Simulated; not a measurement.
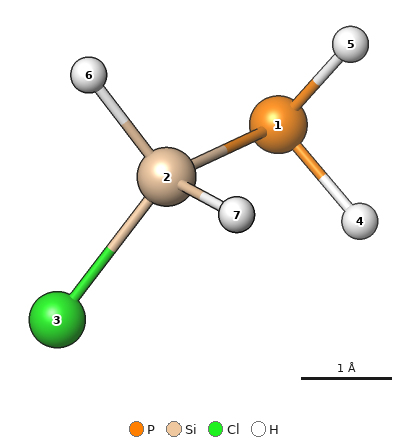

Figure 1. The structure as given in the input (ball-and-stick view, seen at a tilt; atoms are numbered from 1 in the order of the input).

**Molecular dynamics of SiPH$_{4}$Cl (part 1 of 3)**

SiPH$_{4}$Cl, computed with UKS B3LYP/6-31G*.

It belongs to a series of runs on one base structure; here: dynamics from the start. Figures and captions count atoms from 1; the log counts them from 0 in places.

### Input
```yaml
crystal:
  periodic: [false, false, false]
  atoms:
    - { symbol: P, position_ang: [-1.49489, 0.155934, -0.293402] }
    - { symbol: Si, position_ang: [0.642033, -0.036353, 0.452405] }
    - { symbol: Cl, position_ang: [0.856642, -1.871494, 1.418172] }
    - { symbol: H, position_ang: [-1.301807, -0.705939, -1.411747] }
    - { symbol: H, position_ang: [-1.212936, 1.339213, -1.041257] }
    - { symbol: H, position_ang: [0.900543, 1.035465, 1.444856] }
    - { symbol: H, position_ang: [1.671615, 0.015173, -0.614727] }
magnetization:
  spin_polarized: true
basis:
  gaussian: { orbitals: "6-31G*" }
hamiltonian:
  xc: b3lyp
md:
  timestep: 0.5
  n_steps: 100
  ensemble: nve
  temperature: 700.0
  initial_velocities: maxwell_boltzmann
  seed: 224560
```

Run as:
```bash
dft run input.yaml --threads 1 --pin off --max-ram 2048MiB --backend cpu --events-out ev --progress --plain --runs-dir out
```

### Output
```
Engine: dft, x86_64-unknown-linux-gnu
Functional definition: B3LYP
  parameter a0 = 0.2
  parameter ax = 0.72
  parameter ac = 0.81
  exchange = (1 - a0 - ax)*slater_x + ax*b88_x + a0*exact_x
  correlation = (1 - ac)*vwn_rpa_c + ac*lyp_c
671 factors; integrals over basis functions are off by at most 5.7e-4 eV
mean field evaluation 1: about -29754.8770 eV, gradient 9.2e0 eV
mean field evaluation 2: about -29755.0878 eV, gradient 7.9e0 eV
mean field evaluation 4: about -29755.4365 eV, gradient 3.7e-1 eV
mean field evaluation 8: about -29755.4471 eV, gradient 3.9e-3 eV
mean field -29755.44708591 eV, -1093.4925114406 hartree, gradient 2.4e-5 eV, S^2 0.000000; 0 other end points of the search recorded, 0 dependent functions left out
the calculation of the forces begins
reference -29755.44732592 eV, -1093.4925202610 hartree; 25, 25 occupied and 40, 40 virtual orbitals, 671 factors
md step     0: t =     0.00 fs  T =   700.0 K  F+E_penalty+E_count = -29755.44708591 eV  E_kin = 0.452410 eV  conserved = -29754.99467591 eV  (25 SCF iters)
these checks for a lower state are left out or cut short: starts, cluster_reference, orbital_swaps, neighbouring_geometries, increment
671 factors; integrals over basis functions are off by at most 5.6e-4 eV
mean field evaluation 16: about -29755.4303 eV, gradient 2.6e-3 eV
mean field -29755.43988059 eV, -1093.4922466502 hartree, gradient 2.2e-5 eV, S^2 0.000000; 0 other end points of the search recorded, 0 dependent functions left out
the calculation of the forces begins
reference -29755.44012075 eV, -1093.4922554757 hartree; 25, 25 occupied and 40, 40 virtual orbitals, 671 factors
md step     1: t =     0.50 fs  T =   689.0 K  F+E_penalty+E_count = -29755.43988059 eV  E_kin = 0.445326 eV  conserved = -29754.99455443 eV  (27 SCF iters)
[... from here on the SCF iterations and repeated set-up lines of each step are left out, up to the last step ...]
md step     2: t =     1.00 fs  T =   659.5 K  F+E_penalty+E_count = -29755.42055646 eV  E_kin = 0.426238 eV  conserved = -29754.99431801 eV  (27 SCF iters)
md step     3: t =     1.50 fs  T =   616.8 K  F+E_penalty+E_count = -29755.39268545 eV  E_kin = 0.398667 eV  conserved = -29754.99401879 eV  (24 SCF iters)
md step     4: t =     2.00 fs  T =   568.1 K  F+E_penalty+E_count = -29755.36087715 eV  E_kin = 0.367166 eV  conserved = -29754.99371143 eV  (24 SCF iters)
md step     5: t =     2.50 fs  T =   520.6 K  F+E_penalty+E_count = -29755.32991172 eV  E_kin = 0.336465 eV  conserved = -29754.99344664 eV  (24 SCF iters)
md step     6: t =     3.00 fs  T =   480.7 K  F+E_penalty+E_count = -29755.30393552 eV  E_kin = 0.310671 eV  conserved = -29754.99326422 eV  (23 SCF iters)
md step     7: t =     3.50 fs  T =   452.8 K  F+E_penalty+E_count = -29755.28582682 eV  E_kin = 0.292640 eV  conserved = -29754.99318690 eV  (25 SCF iters)
md step     8: t =     4.00 fs  T =   438.8 K  F+E_penalty+E_count = -29755.27682765 eV  E_kin = 0.283611 eV  conserved = -29754.99321676 eV  (25 SCF iters)
md step     9: t =     4.50 fs  T =   438.1 K  F+E_penalty+E_count = -29755.27649314 eV  E_kin = 0.283155 eV  conserved = -29754.99333804 eV  (24 SCF iters)
md step    10: t =     5.00 fs  T =   447.8 K  F+E_penalty+E_count = -29755.28292917 eV  E_kin = 0.289406 eV  conserved = -29754.99352273 eV  (25 SCF iters)
md step    11: t =     5.50 fs  T =   463.4 K  F+E_penalty+E_count = -29755.29322335 eV  E_kin = 0.299484 eV  conserved = -29754.99373947 eV  (24 SCF iters)
md step    12: t =     6.00 fs  T =   479.6 K  F+E_penalty+E_count = -29755.30394189 eV  E_kin = 0.309982 eV  conserved = -29754.99395988 eV  (24 SCF iters)
md step    13: t =     6.50 fs  T =   491.2 K  F+E_penalty+E_count = -29755.31159589 eV  E_kin = 0.317435 eV  conserved = -29754.99416093 eV  (24 SCF iters)
md step    14: t =     7.00 fs  T =   493.2 K  F+E_penalty+E_count = -29755.31304388 eV  E_kin = 0.318724 eV  conserved = -29754.99432011 eV  (24 SCF iters)
md step    15: t =     7.50 fs  T =   481.9 K  F+E_penalty+E_count = -29755.30587137 eV  E_kin = 0.311459 eV  conserved = -29754.99441267 eV  (24 SCF iters)
md step    16: t =     8.00 fs  T =   455.5 K  F+E_penalty+E_count = -29755.28879817 eV  E_kin = 0.294388 eV  conserved = -29754.99440973 eV  (24 SCF iters)
md step    17: t =     8.50 fs  T =   414.4 K  F+E_penalty+E_count = -29755.26212568 eV  E_kin = 0.267842 eV  conserved = -29754.99428416 eV  (24 SCF iters)
md step    18: t =     9.00 fs  T =   362.2 K  F+E_penalty+E_count = -29755.22811852 eV  E_kin = 0.234092 eV  conserved = -29754.99402646 eV  (24 SCF iters)
md step    19: t =     9.50 fs  T =   305.5 K  F+E_penalty+E_count = -29755.19108009 eV  E_kin = 0.197413 eV  conserved = -29754.99366722 eV  (24 SCF iters)
md step    20: t =    10.00 fs  T =   253.0 K  F+E_penalty+E_count = -29755.15681797 eV  E_kin = 0.163532 eV  conserved = -29754.99328625 eV  (26 SCF iters)
md step    21: t =    10.50 fs  T =   214.1 K  F+E_penalty+E_count = -29755.13136616 eV  E_kin = 0.138367 eV  conserved = -29754.99299923 eV  (24 SCF iters)
md step    22: t =    11.00 fs  T =   195.4 K  F+E_penalty+E_count = -29755.11921274 eV  E_kin = 0.126302 eV  conserved = -29754.99291080 eV  (23 SCF iters)
md step    23: t =    11.50 fs  T =   199.1 K  F+E_penalty+E_count = -29755.12172393 eV  E_kin = 0.128663 eV  conserved = -29754.99306140 eV  (23 SCF iters)
md step    24: t =    12.00 fs  T =   221.5 K  F+E_penalty+E_count = -29755.13654232 eV  E_kin = 0.143139 eV  conserved = -29754.99340320 eV  (24 SCF iters)
md step    25: t =    12.50 fs  T =   254.5 K  F+E_penalty+E_count = -29755.15830737 eV  E_kin = 0.164483 eV  conserved = -29754.99382405 eV  (24 SCF iters)
md step    26: t =    13.00 fs  T =   288.0 K  F+E_penalty+E_count = -29755.18035171 eV  E_kin = 0.186151 eV  conserved = -29754.99420103 eV  (24 SCF iters)
md step    27: t =    13.50 fs  T =   312.8 K  F+E_penalty+E_count = -29755.19659003 eV  E_kin = 0.202142 eV  conserved = -29754.99444823 eV  (24 SCF iters)
md step    28: t =    14.00 fs  T =   322.4 K  F+E_penalty+E_count = -29755.20289487 eV  E_kin = 0.208364 eV  conserved = -29754.99453081 eV  (24 SCF iters)
md step    29: t =    14.50 fs  T =   314.4 K  F+E_penalty+E_count = -29755.19768737 eV  E_kin = 0.203228 eV  conserved = -29754.99445975 eV  (24 SCF iters)
md step    30: t =    15.00 fs  T =   290.2 K  F+E_penalty+E_count = -29755.18183615 eV  E_kin = 0.187566 eV  conserved = -29754.99427052 eV  (25 SCF iters)
md step    31: t =    15.50 fs  T =   254.0 K  F+E_penalty+E_count = -29755.15813977 eV  E_kin = 0.164132 eV  conserved = -29754.99400787 eV  (24 SCF iters)
md step    32: t =    16.00 fs  T =   211.8 K  F+E_penalty+E_count = -29755.13062329 eV  E_kin = 0.136904 eV  conserved = -29754.99371939 eV  (24 SCF iters)
md step    33: t =    16.50 fs  T =   170.7 K  F+E_penalty+E_count = -29755.10377869 eV  E_kin = 0.110328 eV  conserved = -29754.99345023 eV  (24 SCF iters)
md step    34: t =    17.00 fs  T =   137.1 K  F+E_penalty+E_count = -29755.08182688 eV  E_kin = 0.088586 eV  conserved = -29754.99324134 eV  (24 SCF iters)
md step    35: t =    17.50 fs  T =   115.9 K  F+E_penalty+E_count = -29755.06805832 eV  E_kin = 0.074935 eV  conserved = -29754.99312350 eV  (24 SCF iters)
md step    36: t =    18.00 fs  T =   110.2 K  F+E_penalty+E_count = -29755.06433764 eV  E_kin = 0.071226 eV  conserved = -29754.99311185 eV  (23 SCF iters)
md step    37: t =    18.50 fs  T =   120.1 K  F+E_penalty+E_count = -29755.07085580 eV  E_kin = 0.077653 eV  conserved = -29754.99320328 eV  (23 SCF iters)
md step    38: t =    19.00 fs  T =   143.6 K  F+E_penalty+E_count = -29755.08617365 eV  E_kin = 0.092796 eV  conserved = -29754.99337784 eV  (24 SCF iters)
md step    39: t =    19.50 fs  T =   176.3 K  F+E_penalty+E_count = -29755.10753172 eV  E_kin = 0.113927 eV  conserved = -29754.99360445 eV  (24 SCF iters)
md step    40: t =    20.00 fs  T =   212.7 K  F+E_penalty+E_count = -29755.13133752 eV  E_kin = 0.137488 eV  conserved = -29754.99384998 eV  (24 SCF iters)
md step    41: t =    20.50 fs  T =   247.0 K  F+E_penalty+E_count = -29755.15371126 eV  E_kin = 0.159630 eV  conserved = -29754.99408142 eV  (24 SCF iters)
md step    42: t =    21.00 fs  T =   273.5 K  F+E_penalty+E_count = -29755.17101882 eV  E_kin = 0.176748 eV  conserved = -29754.99427035 eV  (27 SCF iters)
md step    43: t =    21.50 fs  T =   287.7 K  F+E_penalty+E_count = -29755.18035598 eV  E_kin = 0.185968 eV  conserved = -29754.99438834 eV  (24 SCF iters)
md step    44: t =    22.00 fs  T =   287.2 K  F+E_penalty+E_count = -29755.18001160 eV  E_kin = 0.185605 eV  conserved = -29754.99440637 eV  (25 SCF iters)
md step    45: t =    22.50 fs  T =   271.7 K  F+E_penalty+E_count = -29755.16991095 eV  E_kin = 0.175610 eV  conserved = -29754.99430107 eV  (25 SCF iters)
md step    46: t =    23.00 fs  T =   244.3 K  F+E_penalty+E_count = -29755.15195466 eV  E_kin = 0.157890 eV  conserved = -29754.99406474 eV  (24 SCF iters)
md step    47: t =    23.50 fs  T =   211.0 K  F+E_penalty+E_count = -29755.13006962 eV  E_kin = 0.136343 eV  conserved = -29754.99372617 eV  (24 SCF iters)
md step    48: t =    24.00 fs  T =   180.0 K  F+E_penalty+E_count = -29755.10970836 eV  E_kin = 0.116350 eV  conserved = -29754.99335836 eV  (25 SCF iters)
md step    49: t =    24.50 fs  T =   160.3 K  F+E_penalty+E_count = -29755.09667895 eV  E_kin = 0.103611 eV  conserved = -29754.99306830 eV  (25 SCF iters)
md step    50: t =    25.00 fs  T =   158.7 K  F+E_penalty+E_count = -29755.09550599 eV  E_kin = 0.102550 eV  conserved = -29754.99295620 eV  (24 SCF iters)
md step    51: t =    25.50 fs  T =   177.7 K  F+E_penalty+E_count = -29755.10792304 eV  E_kin = 0.114856 eV  conserved = -29754.99306709 eV  (23 SCF iters)
md step    52: t =    26.00 fs  T =   214.8 K  F+E_penalty+E_count = -29755.13220435 eV  E_kin = 0.138838 eV  conserved = -29754.99336591 eV  (24 SCF iters)
md step    53: t =    26.50 fs  T =   262.9 K  F+E_penalty+E_count = -29755.16369561 eV  E_kin = 0.169941 eV  conserved = -29754.99375500 eV  (24 SCF iters)
md step    54: t =    27.00 fs  T =   312.8 K  F+E_penalty+E_count = -29755.19628736 eV  E_kin = 0.202166 eV  conserved = -29754.99412105 eV  (25 SCF iters)
md step    55: t =    27.50 fs  T =   355.5 K  F+E_penalty+E_count = -29755.22414396 eV  E_kin = 0.229764 eV  conserved = -29754.99438037 eV  (24 SCF iters)
md step    56: t =    28.00 fs  T =   384.5 K  F+E_penalty+E_count = -29755.24302523 eV  E_kin = 0.248529 eV  conserved = -29754.99449607 eV  (24 SCF iters)
md step    57: t =    28.50 fs  T =   396.8 K  F+E_penalty+E_count = -29755.25090691 eV  E_kin = 0.256434 eV  conserved = -29754.99447309 eV  (24 SCF iters)
md step    58: t =    29.00 fs  T =   392.4 K  F+E_penalty+E_count = -29755.24796681 eV  E_kin = 0.253628 eV  conserved = -29754.99433907 eV  (24 SCF iters)
md step    59: t =    29.50 fs  T =   374.5 K  F+E_penalty+E_count = -29755.23618864 eV  E_kin = 0.242059 eV  conserved = -29754.99412921 eV  (24 SCF iters)
md step    60: t =    30.00 fs  T =   348.0 K  F+E_penalty+E_count = -29755.21881108 eV  E_kin = 0.224931 eV  conserved = -29754.99388001 eV  (24 SCF iters)
md step    61: t =    30.50 fs  T =   318.9 K  F+E_penalty+E_count = -29755.19974505 eV  E_kin = 0.206119 eV  conserved = -29754.99362636 eV  (24 SCF iters)
md step    62: t =    31.00 fs  T =   293.4 K  F+E_penalty+E_count = -29755.18300405 eV  E_kin = 0.189603 eV  conserved = -29754.99340110 eV  (25 SCF iters)
md step    63: t =    31.50 fs  T =   276.8 K  F+E_penalty+E_count = -29755.17215829 eV  E_kin = 0.178923 eV  conserved = -29754.99323548 eV  (25 SCF iters)
md step    64: t =    32.00 fs  T =   273.4 K  F+E_penalty+E_count = -29755.16983110 eV  E_kin = 0.176677 eV  conserved = -29754.99315451 eV  (24 SCF iters)
md step    65: t =    32.50 fs  T =   284.9 K  F+E_penalty+E_count = -29755.17729776 eV  E_kin = 0.184125 eV  conserved = -29754.99317264 eV  (27 SCF iters)
md step    66: t =    33.00 fs  T =   311.0 K  F+E_penalty+E_count = -29755.19425867 eV  E_kin = 0.200969 eV  conserved = -29754.99328954 eV  (23 SCF iters)
md step    67: t =    33.50 fs  T =   348.7 K  F+E_penalty+E_count = -29755.21884730 eV  E_kin = 0.225357 eV  conserved = -29754.99349051 eV  (24 SCF iters)
md step    68: t =    34.00 fs  T =   393.2 K  F+E_penalty+E_count = -29755.24787904 eV  E_kin = 0.254132 eV  conserved = -29754.99374669 eV  (24 SCF iters)
md step    69: t =    34.50 fs  T =   438.3 K  F+E_penalty+E_count = -29755.27730928 eV  E_kin = 0.283286 eV  conserved = -29754.99402287 eV  (24 SCF iters)
md step    70: t =    35.00 fs  T =   477.4 K  F+E_penalty+E_count = -29755.30281809 eV  E_kin = 0.308540 eV  conserved = -29754.99427787 eV  (24 SCF iters)
md step    71: t =    35.50 fs  T =   504.4 K  F+E_penalty+E_count = -29755.32047188 eV  E_kin = 0.326002 eV  conserved = -29754.99446996 eV  (24 SCF iters)
md step    72: t =    36.00 fs  T =   515.0 K  F+E_penalty+E_count = -29755.32740732 eV  E_kin = 0.332852 eV  conserved = -29754.99455573 eV  (27 SCF iters)
md step    73: t =    36.50 fs  T =   507.5 K  F+E_penalty+E_count = -29755.32250445 eV  E_kin = 0.328005 eV  conserved = -29754.99449917 eV  (28 SCF iters)
md step    74: t =    37.00 fs  T =   483.7 K  F+E_penalty+E_count = -29755.30692722 eV  E_kin = 0.312644 eV  conserved = -29754.99428305 eV  (25 SCF iters)
md step    75: t =    37.50 fs  T =   449.3 K  F+E_penalty+E_count = -29755.28432400 eV  E_kin = 0.290392 eV  conserved = -29754.99393190 eV  (24 SCF iters)
md step    76: t =    38.00 fs  T =   412.9 K  F+E_penalty+E_count = -29755.26038803 eV  E_kin = 0.266866 eV  conserved = -29754.99352235 eV  (24 SCF iters)
md step    77: t =    38.50 fs  T =   384.4 K  F+E_penalty+E_count = -29755.24161938 eV  E_kin = 0.248445 eV  conserved = -29754.99317434 eV  (24 SCF iters)
md step    78: t =    39.00 fs  T =   372.1 K  F+E_penalty+E_count = -29755.23347963 eV  E_kin = 0.240474 eV  conserved = -29754.99300585 eV  (23 SCF iters)
md step    79: t =    39.50 fs  T =   379.9 K  F+E_penalty+E_count = -29755.23860531 eV  E_kin = 0.245529 eV  conserved = -29754.99307680 eV  (24 SCF iters)
md step    80: t =    40.00 fs  T =   406.2 K  F+E_penalty+E_count = -29755.25591101 eV  E_kin = 0.262555 eV  conserved = -29754.99335606 eV  (24 SCF iters)
md step    81: t =    40.50 fs  T =   444.5 K  F+E_penalty+E_count = -29755.28104954 eV  E_kin = 0.287310 eV  conserved = -29754.99373935 eV  (24 SCF iters)
md step    82: t =    41.00 fs  T =   485.6 K  F+E_penalty+E_count = -29755.30797503 eV  E_kin = 0.313872 eV  conserved = -29754.99410349 eV  (24 SCF iters)
md step    83: t =    41.50 fs  T =   520.6 K  F+E_penalty+E_count = -29755.33082418 eV  E_kin = 0.336466 eV  conserved = -29754.99435784 eV  (24 SCF iters)
md step    84: t =    42.00 fs  T =   542.9 K  F+E_penalty+E_count = -29755.34534456 eV  E_kin = 0.350878 eV  conserved = -29754.99446658 eV  (24 SCF iters)
md step    85: t =    42.50 fs  T =   549.4 K  F+E_penalty+E_count = -29755.34951438 eV  E_kin = 0.355073 eV  conserved = -29754.99444098 eV  (24 SCF iters)
md step    86: t =    43.00 fs  T =   540.2 K  F+E_penalty+E_count = -29755.34344310 eV  E_kin = 0.349126 eV  conserved = -29754.99431707 eV  (24 SCF iters)
md step    87: t =    43.50 fs  T =   517.9 K  F+E_penalty+E_count = -29755.32886028 eV  E_kin = 0.334725 eV  conserved = -29754.99413535 eV  (24 SCF iters)
md step    88: t =    44.00 fs  T =   486.7 K  F+E_penalty+E_count = -29755.30848934 eV  E_kin = 0.314558 eV  conserved = -29754.99393179 eV  (26 SCF iters)
md step    89: t =    44.50 fs  T =   451.4 K  F+E_penalty+E_count = -29755.28547795 eV  E_kin = 0.291745 eV  conserved = -29754.99373330 eV  (25 SCF iters)
md step    90: t =    45.00 fs  T =   416.8 K  F+E_penalty+E_count = -29755.26295226 eV  E_kin = 0.269393 eV  conserved = -29754.99355891 eV  (25 SCF iters)
md step    91: t =    45.50 fs  T =   387.2 K  F+E_penalty+E_count = -29755.24368533 eV  E_kin = 0.250262 eV  conserved = -29754.99342348 eV  (24 SCF iters)
md step    92: t =    46.00 fs  T =   365.9 K  F+E_penalty+E_count = -29755.22983848 eV  E_kin = 0.236499 eV  conserved = -29754.99333978 eV  (24 SCF iters)
md step    93: t =    46.50 fs  T =   355.0 K  F+E_penalty+E_count = -29755.22274227 eV  E_kin = 0.229423 eV  conserved = -29754.99331953 eV  (24 SCF iters)
md step    94: t =    47.00 fs  T =   354.8 K  F+E_penalty+E_count = -29755.22270725 eV  E_kin = 0.229335 eV  conserved = -29754.99337182 eV  (25 SCF iters)
md step    95: t =    47.50 fs  T =   364.2 K  F+E_penalty+E_count = -29755.22889162 eV  E_kin = 0.235393 eV  conserved = -29754.99349832 eV  (24 SCF iters)
md step    96: t =    48.00 fs  T =   380.0 K  F+E_penalty+E_count = -29755.23928822 eV  E_kin = 0.245598 eV  conserved = -29754.99369062 eV  (24 SCF iters)
md step    97: t =    48.50 fs  T =   397.6 K  F+E_penalty+E_count = -29755.25088800 eV  E_kin = 0.256963 eV  conserved = -29754.99392508 eV  (24 SCF iters)
md step    98: t =    49.00 fs  T =   411.4 K  F+E_penalty+E_count = -29755.26006916 eV  E_kin = 0.265905 eV  conserved = -29754.99416451 eV  (24 SCF iters)
md step    99: t =    49.50 fs  T =   416.0 K  F+E_penalty+E_count = -29755.26320152 eV  E_kin = 0.268842 eV  conserved = -29754.99435979 eV  (24 SCF iters)
these checks for a lower state are left out or cut short: starts, cluster_reference, orbital_swaps, neighbouring_geometries, increment
671 factors; integrals over basis functions are off by at most 6.1e-4 eV
mean field -29755.25741885 eV, -1093.4855413047 hartree, gradient 2.1e-5 eV, S^2 0.000000; 0 other end points of the search recorded, 0 dependent functions left out
the calculation of the forces begins
reference -29755.25766115 eV, -1093.4855502094 hartree; 25, 25 occupied and 40, 40 virtual orbitals, 671 factors
671 factors; integrals over basis functions are off by at most 6.1e-4 eV
mean field -29755.25741885 eV, -1093.4855413047 hartree, gradient 2.1e-5 eV, S^2 0.000000; 1 other end points of the search recorded, 0 dependent functions left out
the calculation of the forces begins
reference -29755.25766115 eV, -1093.4855502094 hartree; 25, 25 occupied and 40, 40 virtual orbitals, 671 factors
md step   100: t =    50.00 fs  T =   406.9 K  F+E_penalty+E_count = -29755.25741885 eV  E_kin = 0.262960 eV  conserved = -29754.99445861 eV  (26 SCF iters)
```

Run time: the B3LYP/6-31G* dynamics run behind this (7 atoms in its input) took 5.2 min on one thread of Intel Xeon at 2.6 GHz (Ice Lake), with a peak memory of 0.18 GiB. The host was shared, and the program was a development build.
